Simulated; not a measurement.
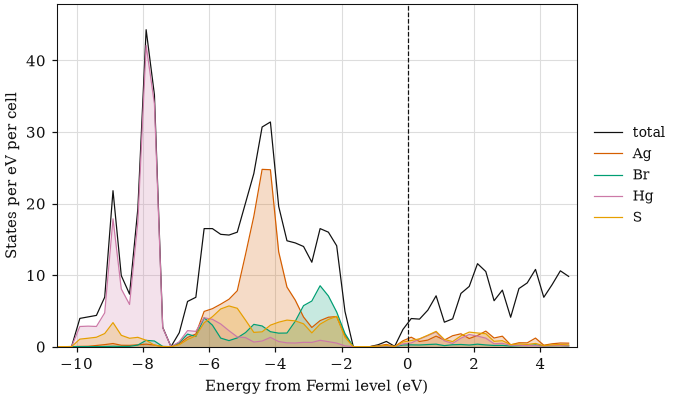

Density of states. Energies are counted from the Fermi level. The partial curves are projected on Löwdin-orthogonalised atomic shells; they sum to less than the total at higher energies, where shells without a projector contribute.

Structure: Ag₄Hg₄S₄Br₃ (defect cell), 15 atoms in the cell.

Level of theory: DFT with a composed functional (PBE-form (κ = 0.781, μ = 0.1062) exchange, PBE-form (β = 0.09) correlation), PAW plane waves, no spin polarisation, 2×4×2 k mesh, 420 eV cutoff, Fermi-Dirac smearing of 0.1 eV.

**What is the density of states at the Fermi level?**

It is a metal. The density of states at the Fermi level isn't well fixed here: it changes fast, and within 0.3 eV it runs from 0.99 to 3.9 per eV and cell.

**Where is the tallest peak in the window, and which states make it?**

The tallest peak in the window is at −7.9 eV; by projected weight it is Hg almost alone.

The atoms aren't at rest in this cell (largest force 4.8 eV/Å), so the relaxed material can differ. Spin-orbit coupling is left out, which matters for Hg.

Time and hardware: the run behind this (15 atoms in its input) took 36 s (wall time) on one thread of Intel Xeon 6975P-C (Granite Rapids). Command: `dft run input.yaml --threads 1 --pin off --max-ram 2560MiB --backend cpu --events-out ev --progress --plain --runs-dir out`. The host was shared, so the time is rough. The program was a development build.
